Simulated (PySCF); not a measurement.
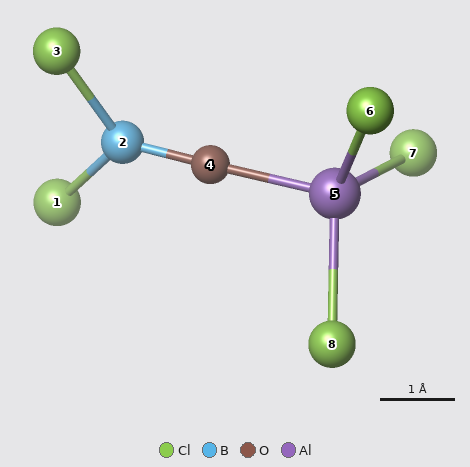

Fig. 1: The structure as given in the input (ball-and-stick view, seen at a tilt; atoms are numbered from 1 in the order of the input). Sticks mark near contacts.

# AlBCl$_{5}$O (charge −1): geometry relaxation

AlBCl$_{5}$O, charge −1, computed with PBE0-D3(BJ)/def2-SVP geometry optimisation, gas phase (PySCF 2.14.0).

**Output**
```
step   0  E = -2642.19178838  max force = 0.024804
step   1  E = -2642.19835620  max force = 0.007068
step   2  E = -2642.19881358  max force = 0.002801
step   3  E = -2642.19887772  max force = 0.000440
step   4  E = -2642.19887930  max force = 0.000390
optimisation converged
```

**Trajectory as extended XYZ (Å, eV, eV/Å), 5 frames, from step=0 to step=4**
```
8
Properties=species:S:1:pos:R:3:forces:R:3 step=0 energy=-71897.70069
Cl   -0.5309    0.9119    2.7946   -0.3716  -0.1404   0.8849
B     0.0454    1.1748    1.1519    0.1684  -0.1839  -0.1592
Cl    0.6907    2.7796    0.8326    0.3309   1.0193  -0.1375
O     0.0445    0.2641    0.2592   -0.1799  -0.6281  -0.5499
Al   -0.0467   -1.0055   -0.9835    0.3858   0.9565   0.9681
Cl    0.9207   -0.2160   -2.6547    0.4781   0.2831  -1.0049
Cl   -2.0705   -1.3298   -1.2899   -1.2755  -0.3479  -0.2929
Cl    0.9929   -2.6077   -0.1381    0.4637  -0.9585   0.2914
8
Properties=species:S:1:pos:R:3:forces:R:3 step=1 energy=-71897.87941
Cl   -0.5735    0.9256    2.7688    0.1331   0.0500  -0.3549
B     0.0414    1.1849    1.0817   -0.0200   0.3190   0.3036
Cl    0.6833    2.8538    0.7724   -0.1291  -0.3634   0.0628
O     0.0164    0.2655    0.1824    0.0291   0.1359   0.1268
Al   -0.0430   -0.9993   -1.0349   -0.0509  -0.3195  -0.2888
Cl    0.9294   -0.2768   -2.8309   -0.0948  -0.0803   0.1978
Cl   -2.1308   -1.4339   -1.4210    0.2299   0.0545   0.0391
Cl    0.9812   -2.7372   -0.2423   -0.0974   0.2038  -0.0866
8
Properties=species:S:1:pos:R:3:forces:R:3 step=2 energy=-71897.89186
Cl   -0.5695    0.9276    2.7597    0.0216   0.0062  -0.0901
B     0.0369    1.1889    1.0841    0.0172   0.1317   0.1440
Cl    0.6816    2.8424    0.7773   -0.0357  -0.0889   0.0055
O     0.0141    0.2693    0.1847   -0.0013  -0.0145  -0.0266
Al   -0.0444   -1.0013   -1.0371   -0.0318  -0.1194  -0.1022
Cl    0.9279   -0.2820   -2.8234   -0.0384  -0.0326   0.0845
Cl   -2.1228   -1.4355   -1.4244    0.1075   0.0283   0.0194
Cl    0.9808   -2.7267   -0.2446   -0.0391   0.0893  -0.0346
8
Properties=species:S:1:pos:R:3:forces:R:3 step=3 energy=-71897.89360
Cl   -0.5757    0.9238    2.7537    0.0001   0.0104   0.0205
B     0.0379    1.1900    1.0873   -0.0193  -0.0124  -0.0176
Cl    0.6789    2.8379    0.7751    0.0084   0.0180   0.0136
O     0.0144    0.2706    0.1855    0.0065  -0.0191  -0.0226
Al   -0.0443   -1.0024   -1.0381   -0.0140  -0.0071  -0.0002
Cl    0.9279   -0.2847   -2.8178    0.0009  -0.0018   0.0044
Cl   -2.1166   -1.4338   -1.4246    0.0159   0.0053   0.0020
Cl    0.9820   -2.7187   -0.2447    0.0015   0.0067  -0.0001
8
Properties=species:S:1:pos:R:3:forces:R:3 step=4 energy=-71897.89365
Cl   -0.5761    0.9275    2.7539   -0.0150  -0.0151   0.0138
B     0.0344    1.1898    1.0855    0.0049  -0.0184  -0.0072
Cl    0.6783    2.8385    0.7818    0.0086   0.0152  -0.0167
O     0.0129    0.2701    0.1834   -0.0026   0.0201   0.0077
Al   -0.0439   -1.0036   -1.0395   -0.0069  -0.0027   0.0031
Cl    0.9296   -0.2866   -2.8182    0.0041   0.0012  -0.0029
Cl   -2.1147   -1.4360   -1.4271    0.0029   0.0013  -0.0007
Cl    0.9840   -2.7170   -0.2435    0.0041  -0.0015   0.0030
```

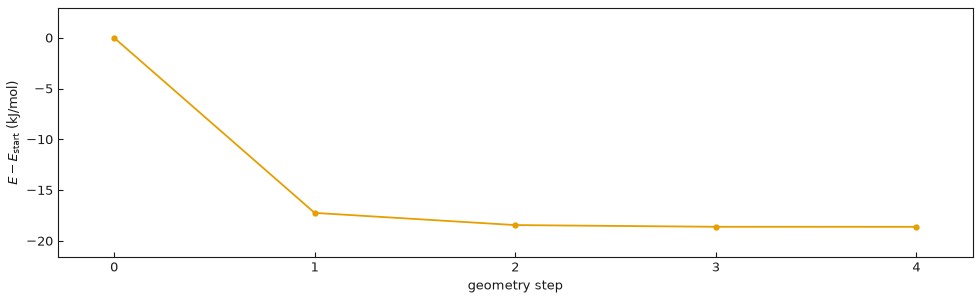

Fig. 2: Progress of the relaxation, step by step (steps are counted from 0).

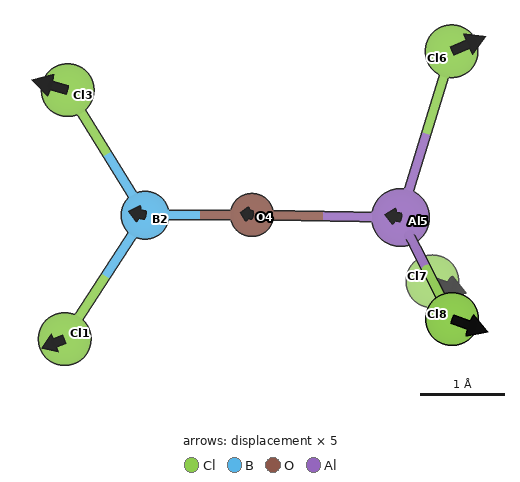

Fig. 3: The starting structure with the displacements as black arrows, magnified 5 times (ball-and-stick view, seen at a tilt). The two geometries are laid on each other by the best rigid fit. After 4 geometry steps the energy has fallen by 18.6 kJ/mol. Largest force component: 1.3 eV/Å at the start, 0.02 eV/Å at the end. The largest move after the best rigid fit is that of Cl8, 0.094 Å. Largest moves by element: Cl 0.094 Å, B 0.045 Å, Al 0.042 Å, O 0.033 Å. Among the contacts that change: Al5–Cl7 2.072 → 2.151 Å, Al5–Cl6 2.086 → 2.151 Å, B2–Cl3 1.759 → 1.796 Å, B2–O4 1.275 → 1.288 Å. Among the angles that change: O4–Al5–Cl8 103.8° → 107.6°, Cl7–Al5–Cl8 115.2° → 111.5°, O4–Al5–Cl6 105.4° → 108.5°. (Atoms are counted from 1 in the order of the input.)

The run was set up as follows.

**The input**
```
{"job": {"xc": "PBE0", "basis": "def2-SVP", "d3": "d3bj", "grid": 2, "kind": "geom", "shake": 0.01}, "charge": -1, "multiplicity": 1}
Cl    -0.530923     0.911926     2.794622
B      0.045427     1.174847     1.151910
Cl     0.690705     2.779562     0.832549
O      0.044475     0.264143     0.259203
Al    -0.046741    -1.005548    -0.983472
Cl     0.920656    -0.215968    -2.654669
Cl    -2.070458    -1.329772    -1.289949
Cl     0.992935    -2.607743    -0.138095
```

The first line tells a small driver script what to run in PySCF; the rest is the geometry in Å.

Launched with:
```bash
OMP_NUM_THREADS=1 python <driver script> task.json out
```

**Key numbers**

- outcome: converged
- total energy: −2642.198879 hartree
- point group: C1
- hardware: 1 CPU thread, shared host
- wall time: 62 s
- peak memory: 0.66 GiB

Hardware used: one thread of Arm Neoverse V1. The machine was shared with other jobs.
